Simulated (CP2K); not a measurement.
**C9H20O (1-nonanol) at DFTB2**

What is the energy difference between two shapes of C9H20O (1-nonanol) at DFTB2? Input form: an ASE script.

Program for the calculation: CP2K 2026.2.

4 further runs of the same task are left out: 1 that didn't finish, 3 set aside as unsound or not needed.

**1. The molecule**

C9H20O has 30 atoms, charge 0, and is taken as a singlet. As SMILES, `CCCCCCCCCO`. The coordinates come from a GFN2-xTB relaxation. This is one conformer, not always the lowest.

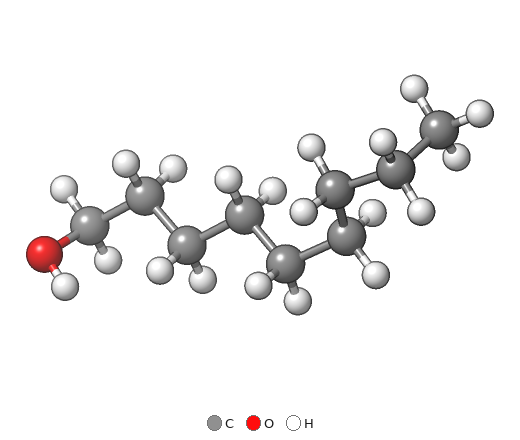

The structure, seen from a chosen angle (carbon grey, oxygen red, hydrogen white).

**2. Energy and forces at DFTB2**

calc.py reads:

```python
import numpy as np
from ase import Atoms
from ase.calculators.cp2k import CP2K

atoms = Atoms(['C', 'C', 'C', 'C', 'C', 'C', 'C', 'C', 'C', 'O', 'H', 'H', 'H', 'H', 'H', 'H', 'H', 'H', 'H', 'H', 'H', 'H', 'H', 'H', 'H', 'H', 'H', 'H', 'H', 'H'],
              positions=[(-3.532400, -1.284240, -2.225400),
                         (-3.676660, -0.229410, -1.134530),
                         (-2.372390, 0.037380, -0.382600),
                         (-1.304980, 0.702460, -1.249970),
                         (-0.083830, 1.159380, -0.451540),
                         (0.720830, 0.001310, 0.135010),
                         (1.995660, 0.486810, 0.821240),
                         (2.781430, -0.667860, 1.441970),
                         (4.118620, -0.219580, 2.038080),
                         (3.980790, 0.596120, 3.176230),
                         (-4.499370, -1.496840, -2.675710),
                         (-3.137720, -2.208870, -1.809560),
                         (-2.861450, -0.944990, -3.010040),
                         (-4.428610, -0.566330, -0.416720),
                         (-4.037280, 0.702540, -1.576150),
                         (-1.993560, -0.908080, 0.009090),
                         (-2.586790, 0.689070, 0.468360),
                         (-0.978640, 0.012130, -2.029530),
                         (-1.746090, 1.574030, -1.740430),
                         (0.567110, 1.739970, -1.110720),
                         (-0.407530, 1.820630, 0.356250),
                         (0.985230, -0.695460, -0.663900),
                         (0.113170, -0.539420, 0.861890),
                         (2.625530, 1.001930, 0.090470),
                         (1.721290, 1.208850, 1.595370),
                         (2.984780, -1.419870, 0.677320),
                         (2.185780, -1.135560, 2.228190),
                         (4.709950, 0.296910, 1.266740),
                         (4.684100, -1.090790, 2.377580),
                         (3.473060, 1.377810, 2.933050)])
atoms.set_cell([21.2, 16.0, 18.2])
atoms.center()
cp2k_input = """
&FORCE_EVAL
 METHOD QUICKSTEP
 &DFT
  CHARGE 0
  MULTIPLICITY 1
  &QS
   METHOD DFTB
   EPS_DEFAULT 1.0E-10
   &DFTB
    SELF_CONSISTENT T
    &PARAMETER
     PARAM_FILE_PATH DFTB/scc
     PARAM_FILE_NAME scc_parameter
     UFF_FORCE_FIELD uff_table
    &END PARAMETER
   &END DFTB
  &END QS
  &POISSON
   PERIODIC NONE
   POISSON_SOLVER ANALYTIC
  &END POISSON
  &SCF
   SCF_GUESS ATOMIC
   EPS_SCF 1.0E-06
   MAX_SCF 80
   ADDED_MOS 2
   &DIAGONALIZATION
    ALGORITHM STANDARD
   &END DIAGONALIZATION
   &MIXING
    METHOD BROYDEN_MIXING
    ALPHA 0.4
    NBUFFER 8
   &END MIXING
   &SMEAR ON
    METHOD FERMI_DIRAC
    ELECTRONIC_TEMPERATURE [K] 300
   &END SMEAR
  &END SCF
  &PRINT
   &MOMENTS
    PERIODIC F
    REFERENCE COM
    MAX_MOMENT 1
   &END MOMENTS
   &MO ON
    ENERGIES T
    OCCUPATION_NUMBERS T
    NDIGITS 6
    &EACH
     QS_SCF 0
    &END EACH
    ADD_LAST NUMERIC
   &END MO
   &HIRSHFELD OFF
   &END HIRSHFELD
  &END PRINT
 &END DFT
 &SUBSYS
 &END SUBSYS
&END FORCE_EVAL
"""
cp2k = CP2K(command="cp2k.psmp -s", label="molecule", inp=cp2k_input, basis_set=None, basis_set_file=None, potential_file=None, pseudo_potential=None, xc=None, cutoff=None, max_scf=None, charge=None, uks=False,
            force_eval_method=None, print_level="LOW", poisson_solver=None, stress_tensor=False)
atoms.calc = cp2k
e = atoms.get_potential_energy()
f = atoms.get_forces()
print(f"energy = {e:.6f} eV")
print("forces (eV/angstrom):")
for s, v in zip(atoms.get_chemical_symbols(), f):
    print(f"{s:2s} {v[0]:10.5f} {v[1]:10.5f} {v[2]:10.5f}")
```

Launch:

```console
$ OMP_NUM_THREADS=1 python calc.py
```

The program printed:

```text
energy = -716.746774 eV
forces (eV/angstrom):
C    -0.07107    0.60760    0.65981
C     0.83812   -0.48518   -0.32602
C    -0.10241    0.19537   -0.86277
C     0.08338   -0.15412    0.88635
C    -0.23281   -0.85255   -0.05491
C     0.24175    0.82131    0.02176
C    -0.28284   -0.84443   -0.05552
C     0.19291    0.91350    0.08330
C    -0.58809   -0.36535   -0.20982
O     0.12528   -0.03354    0.78410
H    -0.27207   -0.07500   -0.14535
H     0.11761   -0.29211    0.07111
H     0.22554    0.07328   -0.25380
H    -0.33256   -0.07397    0.26922
H    -0.21648    0.36177   -0.14377
H     0.18806   -0.35576    0.26744
H    -0.08533    0.18636    0.39006
H     0.07303   -0.25147   -0.40657
H    -0.13111    0.32122   -0.26867
H     0.23152    0.29718   -0.22654
H    -0.07170    0.32689    0.29603
H     0.06176   -0.35274   -0.27792
H    -0.28135   -0.31075    0.24811
H     0.24001    0.28323   -0.22762
H     0.01213    0.34177    0.29225
H     0.01360   -0.35696   -0.27509
H    -0.26751   -0.26592    0.22306
H     0.39211    0.24502   -0.46673
H     0.34617   -0.58059   -0.09504
H    -0.44764    0.67594   -0.19645
```

molecule.out:

```text
CP2K| version string:                                       CP2K version 2026.2
 CP2K| Input file name                                              molecule.inp

[... 22 lines left out ...]
 *** WARNING in qs_kind_types.F:2297 :: Information provided in the input ***
[... 124 lines left out ...]
  Core Hamiltonian energy:                                    -26.74880527037209
[... 2 lines left out ...]
  Dispersion energy:                                            0.00000000000000
[... 3 lines left out ...]
  Total energy:                                               -26.33996041236726
[... 3 lines left out ...]
 TB_DIPOLE| Ref. Point [Bohr]      20.41878560      15.59973164      17.51800165
[... 2 lines left out ...]
 TB_DIPOLE| Derivative [a.u.]       0.00000000       0.00000000       0.00000000
[... 39 lines left out ...]
 -------------------------------------------------------------------------------
```

It took 0.7 s on 1 thread of Arm Neoverse V2, shared host.

**3. The distorted shape, same level**

cp2k_ase.py reads:

```python
import numpy as np
from ase import Atoms
from ase.calculators.cp2k import CP2K

atoms = Atoms(['C', 'C', 'C', 'C', 'C', 'C', 'C', 'C', 'C', 'O', 'H', 'H', 'H', 'H', 'H', 'H', 'H', 'H', 'H', 'H', 'H', 'H', 'H', 'H', 'H', 'H', 'H', 'H', 'H', 'H'],
              positions=[(-3.521740, -1.294522, -2.238677),
                         (-3.676251, -0.234563, -1.134870),
                         (-2.327617, 0.042445, -0.355372),
                         (-1.309386, 0.736100, -1.299367),
                         (-0.058257, 1.167786, -0.453776),
                         (0.722404, 0.015923, 0.171824),
                         (1.983615, 0.498288, 0.846307),
                         (2.803648, -0.646846, 1.420200),
                         (4.140401, -0.236560, 2.016645),
                         (3.988713, 0.573060, 3.171413),
                         (-4.478659, -1.488207, -2.715088),
                         (-3.129467, -2.237215, -1.823177),
                         (-2.885433, -0.905900, -3.017688),
                         (-4.398550, -0.569521, -0.430568),
                         (-4.022761, 0.694075, -1.612628),
                         (-1.988844, -0.942047, 0.030148),
                         (-2.571096, 0.701298, 0.445822),
                         (-0.947513, -0.022456, -2.033774),
                         (-1.743665, 1.560968, -1.723385),
                         (0.543182, 1.761050, -1.108748),
                         (-0.395277, 1.828993, 0.358779),
                         (0.971783, -0.671274, -0.659260),
                         (0.126425, -0.569239, 0.866113),
                         (2.614701, 1.009022, 0.090347),
                         (1.723766, 1.183951, 1.562522),
                         (2.998691, -1.405605, 0.709132),
                         (2.225103, -1.153460, 2.244123),
                         (4.724120, 0.296724, 1.255425),
                         (4.636746, -1.046113, 2.398083),
                         (3.526678, 1.384788, 2.926729)])
atoms.set_cell([21.2, 16.1, 18.2])
atoms.center()
inp = """
&FORCE_EVAL
  METHOD Quickstep
  &DFT
    &QS
      METHOD DFTB
      EPS_DEFAULT 1.0E-10
      &DFTB
        SELF_CONSISTENT T
        &PARAMETER
          PARAM_FILE_PATH DFTB/scc
          PARAM_FILE_NAME scc_parameter
          UFF_FORCE_FIELD uff_table
        &END PARAMETER
      &END DFTB
    &END QS
    &POISSON
      PERIODIC NONE
      POISSON_SOLVER ANALYTIC
    &END POISSON
    &SCF
      SCF_GUESS ATOMIC
      EPS_SCF 1.0E-06
      MAX_SCF 80
      ADDED_MOS 2
      &DIAGONALIZATION
        ALGORITHM STANDARD
      &END DIAGONALIZATION
      &MIXING
        METHOD BROYDEN_MIXING
        ALPHA 0.4
        NBUFFER 8
      &END MIXING
      &SMEAR ON
        METHOD FERMI_DIRAC
        ELECTRONIC_TEMPERATURE [K] 300
      &END SMEAR
    &END SCF
    &PRINT
      &MOMENTS
        PERIODIC F
        REFERENCE COM
        MAX_MOMENT 1
      &END MOMENTS
      &MO ON
        ENERGIES T
        OCCUPATION_NUMBERS T
        NDIGITS 6
        &EACH
          QS_SCF 0
        &END EACH
        ADD_LAST NUMERIC
      &END MO
      &HIRSHFELD OFF
      &END HIRSHFELD
    &END PRINT
  &END DFT
  &SUBSYS
  &END SUBSYS
&END FORCE_EVAL
"""
calc = CP2K(command="cp2k.psmp -s", label="job", inp=inp, basis_set=None, basis_set_file=None, potential_file=None, pseudo_potential=None, xc=None, cutoff=None, max_scf=None, charge=None, uks=False,
            force_eval_method=None, print_level="LOW", poisson_solver=None, stress_tensor=False)
atoms.calc = calc
e = atoms.get_potential_energy()
f = atoms.get_forces()
print(f"energy = {e:.6f} eV")
print("forces (eV/angstrom):")
for s, v in zip(atoms.get_chemical_symbols(), f):
    print(f"{s:2s} {v[0]:10.5f} {v[1]:10.5f} {v[2]:10.5f}")
```

Launch:

```console
$ OMP_NUM_THREADS=1 python cp2k_ase.py
```

The program printed:

```text
energy = -715.976390 eV
forces (eV/angstrom):
C    -0.15652    0.63953    1.22779
C     2.26517   -0.24518   -0.90362
C    -1.07395   -0.66029   -2.89502
C     2.22393   -3.70229    3.51832
C    -1.79332   -0.79694    0.30274
C     0.09946    0.21815   -1.41104
C     1.18050   -2.16697   -2.41315
C    -0.71397    0.55519    2.06186
C    -1.97883    2.25957   -0.57336
O     0.04691    0.27652    0.67369
H    -0.40329   -0.15700   -0.00358
H     0.03199    0.14546   -0.20703
H     0.61533   -0.02665   -0.39957
H    -1.09769   -0.30682    0.91856
H    -0.15593    0.17854    0.14903
H     0.27056    0.38904    0.04397
H    -0.13817    0.67255    1.19263
H    -0.32634    0.52937   -0.15295
H    -1.18200    2.36662   -1.54640
H     1.04138    0.58943   -0.56689
H    -0.10320    0.27083    0.06465
H     0.18273   -0.21086    0.10242
H    -0.49484   -0.12949    0.41483
H    -0.07960    0.18555    0.08151
H    -0.53874    2.09207    2.30766
H     0.11293   -1.04112   -1.35301
H     0.13692    0.25816   -0.47209
H     0.57829    0.16564   -0.40566
H     1.82145   -2.95442    0.44417
H    -0.37117    0.60582   -0.20047
```

job.out:

```text
CP2K| version string:                                       CP2K version 2026.2
 CP2K| Input file name                                                   job.inp

[... 22 lines left out ...]
 *** WARNING in qs_kind_types.F:2297 :: Information provided in the input ***
[... 126 lines left out ...]
  Core Hamiltonian energy:                                    -26.76045784931546
[... 2 lines left out ...]
  Dispersion energy:                                            0.00000000000000
[... 3 lines left out ...]
  Total energy:                                               -26.31164933271866
[... 3 lines left out ...]
 TB_DIPOLE| Ref. Point [Bohr]      20.40695289      15.71788540      17.52481952
[... 2 lines left out ...]
 TB_DIPOLE| Derivative [a.u.]       0.00000000       0.00000000       0.00000000
[... 39 lines left out ...]
 -------------------------------------------------------------------------------
```

It took 0.76 s on 1 thread of Arm Neoverse V2, shared host.

**4. Summary of results**

Level: DFTB2.

| quantity | value |
| --- | --- |
| first shape: total energy | -26.33996 Eh |
| first shape: dipole moment (from atomic charges alone) | 1.39 D |
| first shape: HOMO energy | -5.98 eV |
| first shape: LUMO energy | 6.65 eV |
| first shape: HOMO–LUMO gap | 12.63 eV |
| distorted shape: total energy | -26.31165 Eh |
| distorted shape: dipole moment (from atomic charges alone) | 1.35 D |
| distorted shape: HOMO energy | -5.92 eV |
| distorted shape: LUMO energy | 6.17 eV |
| distorted shape: HOMO–LUMO gap | 12.09 eV |
| energy change with the atoms displaced | 0.770 eV |

**Reading.** With the atoms displaced the energy rises by 0.77 eV (17.8 kcal/mol). The first shape isn't relaxed at this level, so the change isn't measured from a minimum. The dipole (first shape) comes from point charges on the atoms alone, without atomic dipoles, so it is partial. The dipole (distorted shape) comes from point charges on the atoms alone, without atomic dipoles, so it is partial.
